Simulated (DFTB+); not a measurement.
# Energy and gradient calculation of AlBH$_{6}$

AlBH$_{6}$ (H2Al(BH4)), computed with GFN1-xTB, R-SCC, dispersion built in, COSMO solvent cs2 (DFTB+ 25.1).

The geometry comes from this level: GFN2-xTB.

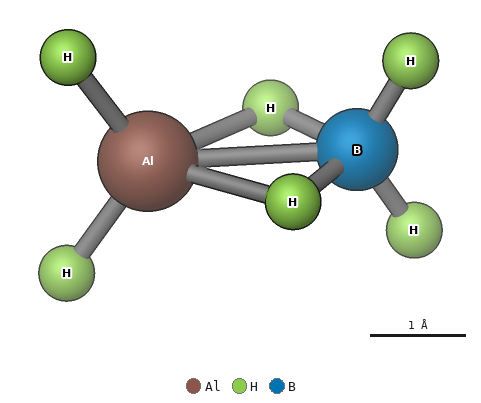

The input geometry (ball-and-stick view, seen at a tilt). Sticks mark near contacts.

Input (dftb_in.hsd)
```
Geometry = xyzFormat {
  <<< "input.xyz"
}

Hamiltonian = xTB {
  Method = "GFN1-xTB"
  Filling = Fermi {
    Temperature [K] = 300
  }
  Solvation = Cosmo {
    Solvent = fromName {
      "cs2"
    }
    RadiiScaling {
      Al = 1.1
      H = 1.1
      B = 1.1
    }
    AngularGrid = 26
    FreeEnergyShift [kcal/mol] = 0.0
    Solver = DomainDecomposition {
      MaxMoment = 10
      Accuracy = 1e-08
    }
  }
}

Analysis {
  PrintForces = Yes
}

Options {
  WriteResultsTag = Yes
}

ParserOptions {
  ParserVersion = 14
}
```

File input.xyz
```
8

Al    -0.872330    -0.514150    -0.478720
H      0.096830     0.945450    -0.494590
B      0.854410     0.502140     0.466870
H      0.387400    -0.681460     0.733140
H     -0.754240    -1.432160    -1.724810
H     -2.325190    -0.376490     0.049730
H      0.669960     1.182470     1.410950
H      1.943150     0.374200     0.037420
```

Launched with:
```bash
dftb+ > output.log
```

The program's output
```
|  DFTB+ development version (commit: a23bfb2)

Reading input file 'dftb_in.hsd'
Parser version: 14

--------------------------------------------------------------------------------

Processed input in HSD format written to 'dftb_pin.hsd'

Starting initialization...
--------------------------------------------------------------------------------
OpenMP threads:              1
Chosen random seed:          290509146
Current stacksize:           unlimited
Mode:                        Static calculation
Self consistent charges:     Yes
SCC-tolerance:                 0.100000E-04
Max. scc iterations:                    100
Shell resolved Hubbard:      Yes
Spin polarisation:           No
Nr. of up electrons:             6.000000
Nr. of down electrons:           6.000000
Periodic boundaries:         No
Electronic solver:           Relatively robust
Mixer:                       Broyden mixer
Mixing parameter:                  0.200000
Nr. of chrg. vec. in memory:            100
Max. SCC-cycles:                        100
tblite library version:      0.3.0
-> parametrization:          GFN1-xTB
-> repulsion:                Yes
-> dispersion:               Yes
-> halogen bonding:          Yes
-> electrostatics:           Yes
   -> isotropic:             Yes
   -> anisotropic:           No
   -> third-order:           Yes
Electronic temperature:              0.950045E-03 H      0.258520E-01 eV
Initial charges:             Set automatically (system chrg:   0.000E+00)
Included shells:            Al:  s, p, d
                             H:  s, s2
                             B:  s, p
Solvation:                   conductor like screening model
Dielectric constant:           2.600000E+00
Free energy shift:             0.000000E+00 H      0.000000E+00 eV
Grid points:                   2.080000E+02 total            26 per atom
Solver:                      domain decomposition
SASA model:                  No
Solvated fields rescaled:    Yes
Extra options:
                             Mulliken analysis
                             Force calculation
Force type                   original

--------------------------------------------------------------------------------

***  Geometry step: 0

 iSCC Total electronic   Diff electronic      SCC error
    1   -0.59117136E+01    0.00000000E+00    0.11557313E+01
    2   -0.59140904E+01   -0.59117136E+01    0.92138177E+00
    3   -0.59140057E+01   -0.23767485E-02    0.14656710E+00
    4   -0.59069802E+01    0.84671700E-04    0.25359787E+00
    5   -0.59174159E+01    0.70255433E-02    0.62088778E-01
    6   -0.59180203E+01   -0.10435763E-01    0.18715489E-01
    7   -0.59180904E+01   -0.60436368E-03    0.51820527E-02
    8   -0.59180928E+01   -0.70061554E-04    0.37823818E-02
    9   -0.59180955E+01   -0.24096359E-05    0.55904930E-03
   10   -0.59180955E+01   -0.27108436E-05    0.36828754E-03
   11   -0.59180955E+01   -0.30100192E-07    0.14177608E-04
   12   -0.59180955E+01   -0.22904352E-07    0.23212089E-05

Total Energy:                       -5.8696405043 H         -159.7210 eV
Extrapolated to 0K:                 -5.8696405043 H         -159.7210 eV
Total Mermin free energy:           -5.8696405043 H         -159.7210 eV
Force related energy:               -5.8696405043 H         -159.7210 eV

Cavity information written to dftbp.cosmo

--------------------------------------------------------------------------------
--------------------------------------------------------------------------------
SCC                                    +       0.04 ( 92.0%)       0.04 ( 93.6%)
--------------------------------------------------------------------------------
Missing                                +       0.00 (  8.0%)       0.00 (  6.4%)
Total                                  =       0.05 (100.0%)       0.05 (100.0%)
--------------------------------------------------------------------------------
```

File detailed.out
```
Fermi distribution function

Calculation with static geometry

********************************************************************************
 iSCC Total electronic   Diff electronic      SCC error
   12   -0.59180955E+01   -0.22904352E-07    0.23212089E-05
********************************************************************************

 Total charge:    -0.00000000

 Atomic gross charges (e)
 Atom           Charge
    1       0.34921289
    2      -0.03747436
    3       0.12931062
    4      -0.03677799
    5      -0.13471423
    6      -0.13331584
    7      -0.06922892
    8      -0.06701217

Nr. of electrons (up):     12.00000000
Atom populations (up)
 Atom       Population
    1       2.65078711
    2       1.03747436
    3       2.87068938
    4       1.03677799
    5       1.13471423
    6       1.13331584
    7       1.06922892
    8       1.06701217

l-shell populations (up)
 Atom Sh.   l       Population
    1   1   0       1.18617752
    1   2   1       1.19958878
    1   3   2       0.26502081
    2   1   0       1.02861678
    2   2   0       0.00885758
    3   1   0       0.85817506
    3   2   1       2.01251432
    4   1   0       1.02799153
    4   2   0       0.00878646
    5   1   0       1.13516858
    5   2   0      -0.00045435
    6   1   0       1.13380463
    6   2   0      -0.00048879
    7   1   0       1.06747939
    7   2   0       0.00174953
    8   1   0       1.06540954
    8   2   0       0.00160263

Orbital populations (up)
 Atom Sh.   l   m       Population  Label
    1   1   0   0       1.18617752  s
    1   2   1  -1       0.31440446  p_y
    1   2   1   0       0.41666321  p_z
    1   2   1   1       0.46852111  p_x
    1   3   2  -2       0.04693926  d_xy
    1   3   2  -1       0.03806708  d_yz
    1   3   2   0       0.06003424  d_z2
    1   3   2   1       0.08531168  d_xz
    1   3   2   2       0.03466855  d_x2-y2
    2   1   0   0       1.02861678  s
    2   2   0   0       0.00885758  s2
    3   1   0   0       0.85817506  s
    3   2   1  -1       0.62696602  p_y
    3   2   1   0       0.68934789  p_z
    3   2   1   1       0.69620042  p_x
    4   1   0   0       1.02799153  s
    4   2   0   0       0.00878646  s2
    5   1   0   0       1.13516858  s
    5   2   0   0      -0.00045435  s2
    6   1   0   0       1.13380463  s
    6   2   0   0      -0.00048879  s2
    7   1   0   0       1.06747939  s
    7   2   0   0       0.00174953  s2
    8   1   0   0       1.06540954  s
    8   2   0   0       0.00160263  s2

Fermi level:                        -0.3228301899 H           -8.7847 eV
Band energy:                        -5.8841582197 H         -160.1161 eV
TS:                                  0.0000000000 H            0.0000 eV
Band free energy (E-TS):            -5.8841582197 H         -160.1161 eV
Extrapolated E(0K):                 -5.8841582197 H         -160.1161 eV
Input / Output electrons (q):     12.0000000000     12.0000000000

Energy H0:                          -5.9225256970 H         -161.1601 eV
Energy SCC:                          0.0054484559 H            0.1483 eV
Solvation energy:                   -0.0010182864 H           -0.0277 eV
Total Electronic energy:            -5.9180955275 H         -161.0396 eV
Repulsive energy:                    0.0500322177 H            1.3614 eV
Halogen correction energy:           0.0000000000 H            0.0000 eV
Total energy:                       -5.8696405043 H         -159.7210 eV
Extrapolated to 0:                  -5.8696405043 H         -159.7210 eV
Total Mermin free energy:           -5.8696405043 H         -159.7210 eV
Force related energy:               -5.8696405043 H         -159.7210 eV

Non-constrained calculation

SCC converged

Total Forces
    1     -0.010392632101     -0.006027384697     -0.005659042830
    2     -0.003122215635      0.000322320323     -0.003027308955
    3     -0.006482799495     -0.003655033438     -0.003445573519
    4     -0.002573874105     -0.004042846661     -0.000163462573
    5      0.006760909100      0.004297145296      0.004083796994
    6      0.007482170607      0.004059449677      0.003481536036
    7      0.000152338190      0.005163778664      0.006742923218
    8      0.008176103438     -0.000117429163     -0.002012868371

Maximal derivative component:        0.103926E-01 au

Dipole moment:   -0.17799398   -0.11333894   -0.10988019 au
Dipole moment:   -0.45241562   -0.28807889   -0.27928761 Debye
```

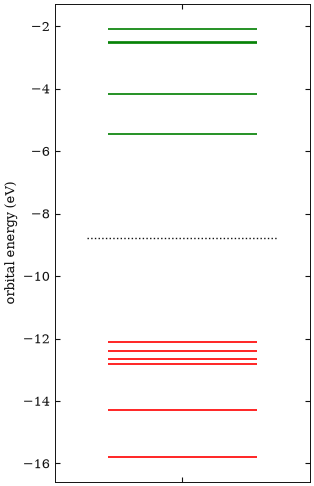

Orbital energies near the frontier; the dotted line parts filled from empty levels, and levels within 0.02 eV of each other stand side by side. Highest filled −12.11 eV, lowest empty −5.46 eV, 6.65 eV apart.

Summary

| quantity | value |
| --- | --- |
| outcome | converged |
| Mermin free energy | −5.869641 hartree |
| solvation energy | −0.001018 hartree |
| basis functions | 25 |
| largest force | 0.683 eV/Å |
| HOMO | −12.11 eV |
| LUMO | −5.46 eV |
| dipole moment | 0.60 D |
| hardware | 1 thread of Intel Xeon (Granite Rapids), 32 GiB of memory available, shared host |
| peak memory | 0.073 GiB |

Settings noted for this run: angular_grid. These settings are looser than, or depart from, a standard set-up, so the numbers are not reference values for this system.

Run time: the DFTB+ run behind this (8 atoms in its input) took 0.08 s on one thread of Intel Xeon 6975P-C (Granite Rapids). The machine was shared, so the time is rough.
